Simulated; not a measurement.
# Geometry relaxation, with input and output: CH4ClZn

CH4ClZn, multiplicity 2, computed with UHF/def2-SVP.

The input holds or restrains some coordinates. It belongs to a series of runs on one base structure; here: pulled along the bonds that form and break, towards end B. Figures and captions count atoms from 1; the log counts them from 0 in places.

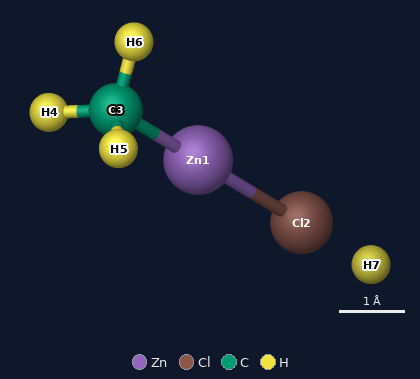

The input geometry (ball-and-stick view, seen at a tilt; atoms are numbered from 1 in the order of the input). Sticks mark near contacts.

## The input
```yaml
crystal:
  periodic: [false, false, false]
  atoms:
    - { symbol: Zn, position_ang: [0.0, 0.0, 0.0] }
    - { symbol: Cl, position_ang: [0.0, 0.0, 2.49] }
    - { symbol: C, position_ang: [0.0, 0.0, -1.98] }
    - { symbol: H, position_ang: [0.2799, -1.0082, -2.3505] }
    - { symbol: H, position_ang: [-1.0131, 0.2617, -2.3505] }
    - { symbol: H, position_ang: [0.7332, 0.7465, -2.3505] }
    - { symbol: H, position_ang: [0.0, 0.0, 4.16] }
magnetization:
  spin_polarized: true
  initial_magnetization: 1
basis:
  gaussian: { orbitals: def2-SVP }
hamiltonian:
  xc: hf
relax:
  f_tol: 0.15
  max_steps: 25
  restrain:
    - { distance: [1, 6], at: 1.37, k: 30.0 }
    - { distance: [0, 1], at: 3.44, k: 30.0 }
```

Launched with:
```bash
dft run input.yaml --threads 2 --pin off --max-ram 3072MiB --backend cpu --events-out ev --progress --plain --runs-dir out
```

## Log
```
The last accepted step is kept in [file] (removed where the run ends without a failure and the disk answers)
Engine: dft, aarch64-unknown-linux-gnu
Functional definition: HF
  exchange = exact_x
  correlation = 0
869 factors; integrals over basis functions are off by at most 3.3e-4 eV
mean field evaluation 1: about -61958.0180 eV, gradient 1.7e1 eV
mean field evaluation 2: about -61958.0246 eV, gradient 1.7e1 eV
mean field evaluation 4: about -61960.1558 eV, gradient 2.9e0 eV
mean field evaluation 8: about -61960.4272 eV, gradient 2.3e-1 eV
mean field evaluation 16: about -61956.6576 eV, gradient 6.5e0 eV
mean field -61960.42874536 eV, -2277.0037581050 hartree, gradient 2.4e-5 eV, S^2 0.804700; 0 other end points of the search recorded, 0 dependent functions left out
the calculation of the forces begins
reference -61960.42874536 eV, -2277.0037581050 hartree; 29, 28 occupied and 54, 55 virtual orbitals, 869 factors
relax step   1: F+E_penalty+E_count = -61960.42874536 eV  Δ(F+E_penalty+E_count) = +0.000e0 eV  max|allowed force component| = 2.386e0 eV/Å  E_restraint = 14.88750000 eV  max|allowed force component, restraints' pulls added| = 3.511e1 eV/Å  Δτ_max = 0.0000 Å  (60 SCF iters, accepted)
  distance Cl 1 - H 6 = 1.6700 Å
  distance Zn 0 - Cl 1 = 2.4900 Å
these checks for a lower state are left out or cut short: starts, cluster_reference, orbital_swaps, neighbouring_geometries, increment
869 factors; integrals over basis functions are off by at most 7.6e-4 eV
mean field evaluation 32: about -61960.2260 eV, gradient 2.2e0 eV
mean field -61960.30447311 eV, -2276.9991911841 hartree, gradient 2.3e-5 eV, S^2 0.781580; 0 other end points of the search recorded, 0 dependent functions left out
the calculation of the forces begins
reference -61960.30447311 eV, -2276.9991911841 hartree; 29, 28 occupied and 54, 55 virtual orbitals, 869 factors
relax step   2: F+E_penalty+E_count = -61960.30447311 eV  Δ(F+E_penalty+E_count) = +1.243e-1 eV  max|allowed force component| = 3.394e0 eV/Å  E_restraint = 5.58105316 eV  max|allowed force component, restraints' pulls added| = 2.458e1 eV/Å  Δτ_max = 0.1948 Å  (46 SCF iters, accepted)
  distance Cl 1 - H 6 = 1.4752 Å
  distance Zn 0 - Cl 1 = 2.8392 Å
these checks for a lower state are left out or cut short: starts, cluster_reference, orbital_swaps, neighbouring_geometries, increment
871 factors; integrals over basis functions are off by at most 2.9e-4 eV
mean field -61960.57796136 eV, -2277.0092416919 hartree, gradient 9.0e-5 eV, S^2 0.759573; 0 other end points of the search recorded, 0 dependent functions left out
the calculation of the forces begins
reference -61960.57796136 eV, -2277.0092416919 hartree; 29, 28 occupied and 54, 55 virtual orbitals, 871 factors
relax step   3: F+E_penalty+E_count = -61960.57796136 eV  Δ(F+E_penalty+E_count) = -2.735e-1 eV  max|allowed force component| = 4.320e0 eV/Å  E_restraint = 1.63738944 eV  max|allowed force component, restraints' pulls added| = 4.964e0 eV/Å  Δτ_max = 0.1949 Å  (33 SCF iters, accepted)
  distance Cl 1 - H 6 = 1.2482 Å
  distance Zn 0 - Cl 1 = 3.1329 Å
these checks for a lower state are left out or cut short: starts, cluster_reference, orbital_swaps, neighbouring_geometries, increment
871 factors; integrals over basis functions are off by at most 2.9e-4 eV
mean field -61960.83864036 eV, -2277.0188214684 hartree, gradient 1.8e-5 eV, S^2 0.760874; 0 other end points of the search recorded, 0 dependent functions left out
the calculation of the forces begins
reference -61960.83864036 eV, -2277.0188214684 hartree; 29, 28 occupied and 54, 55 virtual orbitals, 871 factors
relax step   4: F+E_penalty+E_count = -61960.83864036 eV  Δ(F+E_penalty+E_count) = -2.607e-1 eV  max|allowed force component| = 3.384e0 eV/Å  E_restraint = 0.26315070 eV  max|allowed force component, restraints' pulls added| = 1.925e0 eV/Å  Δτ_max = 0.1949 Å  (33 SCF iters, accepted)
  distance Cl 1 - H 6 = 1.2932 Å
  distance Zn 0 - Cl 1 = 3.3321 Å
these checks for a lower state are left out or cut short: starts, cluster_reference, orbital_swaps, neighbouring_geometries, increment
869 factors; integrals over basis functions are off by at most 1.4e-3 eV
mean field -61961.21981419 eV, -2277.0328293484 hartree, gradient 1.9e-5 eV, S^2 0.763965; 0 other end points of the search recorded, 0 dependent functions left out
the calculation of the forces begins
reference -61961.21981419 eV, -2277.0328293484 hartree; 29, 28 occupied and 54, 55 virtual orbitals, 869 factors
relax step   5: F+E_penalty+E_count = -61961.21981419 eV  Δ(F+E_penalty+E_count) = -3.812e-1 eV  max|allowed force component| = 1.682e0 eV/Å  E_restraint = 0.03623917 eV  max|allowed force component, restraints' pulls added| = 1.051e0 eV/Å  Δτ_max = 0.1992 Å  (33 SCF iters, accepted)
  distance Cl 1 - H 6 = 1.3209 Å
  distance Zn 0 - Cl 1 = 3.4410 Å
these checks for a lower state are left out or cut short: starts, cluster_reference, orbital_swaps, neighbouring_geometries, increment
869 factors; integrals over basis functions are off by at most 1.4e-3 eV
mean field evaluation 64: about -61961.2869 eV, gradient 6.2e-4 eV
mean field -61961.28688346 eV, -2277.0352940984 hartree, gradient 1.6e-5 eV, S^2 0.771393; 0 other end points of the search recorded, 0 dependent functions left out
the calculation of the forces begins
reference -61961.28688346 eV, -2277.0352940984 hartree; 29, 28 occupied and 54, 55 virtual orbitals, 869 factors
relax step   6: F+E_penalty+E_count = -61961.28688346 eV  Δ(F+E_penalty+E_count) = -6.707e-2 eV  max|allowed force component| = 1.707e0 eV/Å  E_restraint = 0.03578088 eV  max|allowed force component, restraints' pulls added| = 2.067e-1 eV/Å  Δτ_max = 0.0913 Å  (35 SCF iters, accepted)
  distance Cl 1 - H 6 = 1.3218 Å
  distance Zn 0 - Cl 1 = 3.4481 Å
these checks for a lower state are left out or cut short: starts, cluster_reference, orbital_swaps, neighbouring_geometries, increment
869 factors; integrals over basis functions are off by at most 1.4e-3 eV
mean field -61961.28894476 eV, -2277.0353698498 hartree, gradient 1.3e-5 eV, S^2 0.770222; 0 other end points of the search recorded, 0 dependent functions left out
the calculation of the forces begins
reference -61961.28894476 eV, -2277.0353698498 hartree; 29, 28 occupied and 54, 55 virtual orbitals, 869 factors
relax step   7: F+E_penalty+E_count = -61961.28894476 eV  Δ(F+E_penalty+E_count) = -2.061e-3 eV  max|allowed force component| = 1.702e0 eV/Å  E_restraint = 0.03610022 eV  max|allowed force component, restraints' pulls added| = 2.218e-1 eV/Å  Δτ_max = 0.0167 Å  (34 SCF iters, accepted)
  distance Cl 1 - H 6 = 1.3217 Å
  distance Zn 0 - Cl 1 = 3.4484 Å
these checks for a lower state are left out or cut short: starts, cluster_reference, orbital_swaps, neighbouring_geometries, increment
869 factors; integrals over basis functions are off by at most 1.4e-3 eV
mean field -61961.29024235 eV, -2277.0354175354 hartree, gradient 1.3e-5 eV, S^2 0.769916; 0 other end points of the search recorded, 0 dependent functions left out
the calculation of the forces begins
reference -61961.29024235 eV, -2277.0354175354 hartree; 29, 28 occupied and 54, 55 virtual orbitals, 869 factors
relax step   8: F+E_penalty+E_count = -61961.29024235 eV  Δ(F+E_penalty+E_count) = -1.298e-3 eV  max|allowed force component| = 1.704e0 eV/Å  E_restraint = 0.03602789 eV  max|allowed force component, restraints' pulls added| = 2.071e-2 eV/Å  Δτ_max = 0.0042 Å  (35 SCF iters, accepted)
  distance Cl 1 - H 6 = 1.3217 Å
  distance Zn 0 - Cl 1 = 3.4485 Å
```

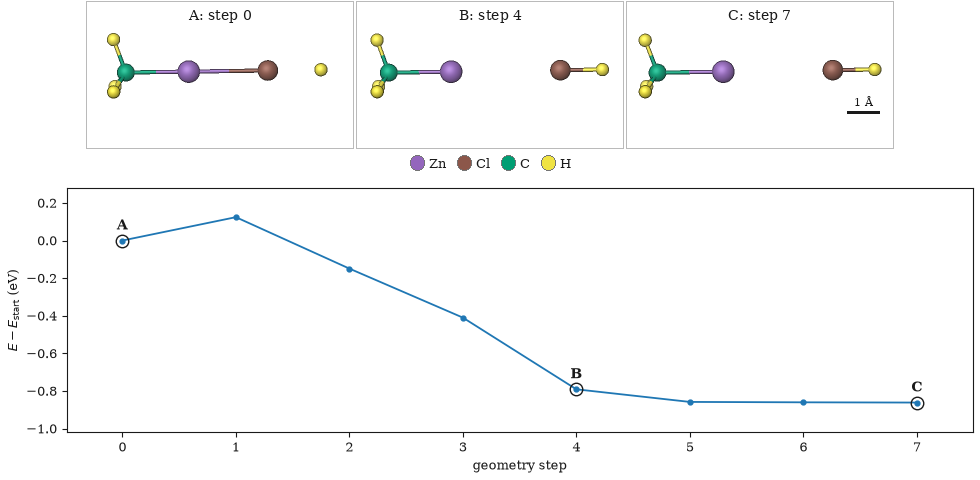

Frames of the restrained relaxation (ball-and-stick view, seen at a tilt) above the curves, on which the letters mark them (the first geometry is step 0 here and step 1 in the log).

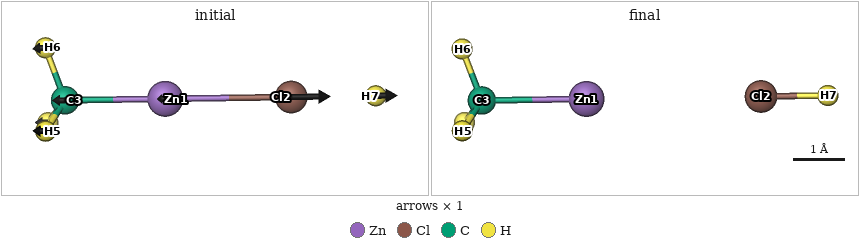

Before (left) and after (right) the restrained relaxation, at one scale (ball-and-stick view, seen at a tilt). The black arrows give the displacements, at true length. The energy falls by 0.861 eV in 7 geometry steps. The largest force component goes from 2.4 to 1.7 eV/Å. The largest move after the best rigid fit is that of Cl2, 0.79 Å. By element the largest moves are Cl 0.79 Å, H 0.44 Å, C 0.26 Å, Zn 0.17 Å. Among the contacts that change: Zn1–Cl2 2.490 → 3.448 Å, Cl2–H7 1.670 → 1.322 Å, Zn1–C3 1.980 → 2.070 Å, C3–H4 1.110 → 1.093 Å. Bonds break: Zn1–Cl2 (2.49 → 3.45 Å). (Atoms are counted from 1 in the order of the input.)

```
869 factors; integrals over basis functions are off by at most 1.4e-3 eV
mean field -61961.29024235 eV, -2277.0354175354 hartree, gradient 1.3e-5 eV, S^2 0.769916; 1 other end points of the search recorded, 0 dependent functions left out
the calculation of the forces begins
reference -61961.29024235 eV, -2277.0354175354 hartree; 29, 28 occupied and 54, 55 virtual orbitals, 869 factors
Total energy: -61961.29024235 eV, -2277.0354175354 hartree
Atom 0 at    -0.000071     0.000112    -0.171819 Å, force     0.000108    -0.000170    -0.258207 eV/Å
Atom 1 at     0.000884    -0.001398     3.276643 Å, force    -0.002028     0.003209     1.703948 eV/Å
Atom 2 at    -0.000035     0.000056    -2.241490 Å, force    -0.000044     0.000069     0.020714 eV/Å
Atom 3 at     0.274886    -0.990209    -2.614370 Å, force    -0.000871     0.003124    -0.004993 eV/Å
Atom 4 at    -0.995073     0.257090    -2.614423 Å, force     0.003136    -0.000801    -0.005068 eV/Å
Atom 5 at     0.720101     0.733255    -2.614408 Å, force    -0.002279    -0.002302    -0.005046 eV/Å
Atom 6 at    -0.000692     0.001095     4.598367 Å, force     0.001978    -0.003129    -1.451349 eV/Å
Dipole moment:    -0.000397     0.000629     0.540069 e Å
```

## Trajectory as extended XYZ (Å, eV, eV/Å), 8 frames, from step=1 to step=8
```
7
Properties=species:S:1:pos:R:3:forces:R:3 step=1 energy=-61960.42874
Zn    0.0000    0.0000    0.0000    0.0000   0.0000   1.6074
Cl    0.0000    0.0000    2.4900    0.0000   0.0000  -2.3865
C     0.0000    0.0000   -1.9800   -0.0002   0.0004  -0.5364
H     0.2799   -1.0082   -2.3505   -0.1737   0.6256   0.0838
H    -1.0131    0.2617   -2.3505    0.6293  -0.1625   0.0839
H     0.7332    0.7465   -2.3505   -0.4554  -0.4635   0.0839
H     0.0000    0.0000    4.1600    0.0000   0.0000   1.0639
7
Properties=species:S:1:pos:R:3:forces:R:3 step=2 energy=-61960.30447
Zn    0.0000    0.0000   -0.1544    0.0000   0.0000   2.7272
Cl    0.0000    0.0000    2.6848    0.0000   0.0000   3.3944
C     0.0000    0.0000   -2.0115   -0.0001   0.0002  -2.4260
H     0.2792   -1.0057   -2.3534   -0.0790   0.2844  -0.2643
H    -1.0106    0.2610   -2.3534    0.2863  -0.0739  -0.2643
H     0.7314    0.7446   -2.3534   -0.2072  -0.2108  -0.2643
H     0.0000    0.0000    4.1600    0.0000   0.0000  -2.9027
7
Properties=species:S:1:pos:R:3:forces:R:3 step=3 energy=-61960.57796
Zn    0.0000    0.0000   -0.2532    0.0000   0.0000   4.3197
Cl    0.0000    0.0000    2.8797    0.0000   0.0000  -0.5954
C     0.0000    0.0000   -2.0512    0.0000   0.0001  -3.3725
H     0.2792   -1.0055   -2.3615   -0.0067   0.0241  -0.5235
H    -1.0104    0.2610   -2.3615    0.0245  -0.0063  -0.5235
H     0.7312    0.7445   -2.3615   -0.0177  -0.0179  -0.5235
H     0.0000    0.0000    4.1279    0.0000   0.0000   1.2187
7
Properties=species:S:1:pos:R:3:forces:R:3 step=4 energy=-61960.83864
Zn    0.0000    0.0000   -0.3025    0.0000   0.0000   3.3845
Cl    0.0000    0.0000    3.0296    0.0000   0.0000   0.9081
C     0.0000    0.0000   -2.1458    0.0000   0.0000  -1.9246
H     0.2804   -1.0100   -2.4285    0.0089  -0.0321  -0.6121
H    -1.0149    0.2622   -2.4285   -0.0322   0.0084  -0.6121
H     0.7345    0.7479   -2.4285    0.0233   0.0238  -0.6121
H     0.0000    0.0000    4.3228    0.0000   0.0000  -0.5317
7
Properties=species:S:1:pos:R:3:forces:R:3 step=5 energy=-61961.21981
Zn    0.0000    0.0000   -0.2398    0.0000   0.0000   1.0217
Cl    0.0000    0.0000    3.2011    0.0000   0.0000   1.6818
C     0.0000    0.0000   -2.2022    0.0000   0.0000  -0.6857
H     0.2762   -0.9949   -2.5542    0.0029  -0.0104  -0.2013
H    -0.9997    0.2582   -2.5542   -0.0105   0.0027  -0.2013
H     0.7235    0.7366   -2.5542    0.0076   0.0077  -0.2013
H     0.0000    0.0000    4.5220    0.0000   0.0000  -1.4137
7
Properties=species:S:1:pos:R:3:forces:R:3 step=6 energy=-61961.28688
Zn    0.0000    0.0000   -0.1567    0.0000   0.0000  -0.4507
Cl    0.0000    0.0000    3.2915    0.0000   0.0000   1.7072
C     0.0000    0.0000   -2.2478    0.0000   0.0000  -0.0181
H     0.2753   -0.9915   -2.6273   -0.0271   0.0977   0.0727
H    -0.9963    0.2574   -2.6273    0.0982  -0.0254   0.0727
H     0.7210    0.7341   -2.6273   -0.0711  -0.0724   0.0727
H     0.0000    0.0000    4.6133    0.0000   0.0000  -1.4566
7
Properties=species:S:1:pos:R:3:forces:R:3 step=7 energy=-61961.28895
Zn    0.0000   -0.0001   -0.1734   -0.0001   0.0001  -0.2567
Cl   -0.0004    0.0007    3.2750    0.0010  -0.0016   1.7024
C     0.0000    0.0000   -2.2444    0.0000  -0.0001   0.2218
H     0.2741   -0.9872   -2.6118    0.0413  -0.1489  -0.0727
H    -0.9919    0.2562   -2.6118   -0.1497   0.0387  -0.0727
H     0.7179    0.7309   -2.6118    0.1083   0.1103  -0.0727
H     0.0003   -0.0006    4.5967   -0.0010   0.0016  -1.4495
7
Properties=species:S:1:pos:R:3:forces:R:3 step=8 energy=-61961.29024
Zn   -0.0001    0.0001   -0.1718    0.0001  -0.0002  -0.2582
Cl    0.0009   -0.0014    3.2766   -0.0020   0.0032   1.7039
C     0.0000    0.0001   -2.2415    0.0000   0.0001   0.0207
H     0.2749   -0.9902   -2.6144   -0.0009   0.0031  -0.0050
H    -0.9951    0.2571   -2.6144    0.0031  -0.0008  -0.0051
H     0.7201    0.7333   -2.6144   -0.0023  -0.0023  -0.0050
H    -0.0007    0.0011    4.5984    0.0020  -0.0031  -1.4513
```

## Summary

| quantity | value |
| --- | --- |
| outcome | converged under the restraints of the input |
| total energy | −61961.2902 eV |
| mean-field energy | −61961.2902 eV |
| ⟨S²⟩ | 0.770 |
| largest force (length of the vector) at the end, held atoms and coordinates included | 1.704 eV/Å |
| hardware | 2 threads of Arm Neoverse V1, 24 GiB of memory available, shared host |
| wall time | 19 s (CPU time 30 s) |
| peak memory | 0.2 GiB |
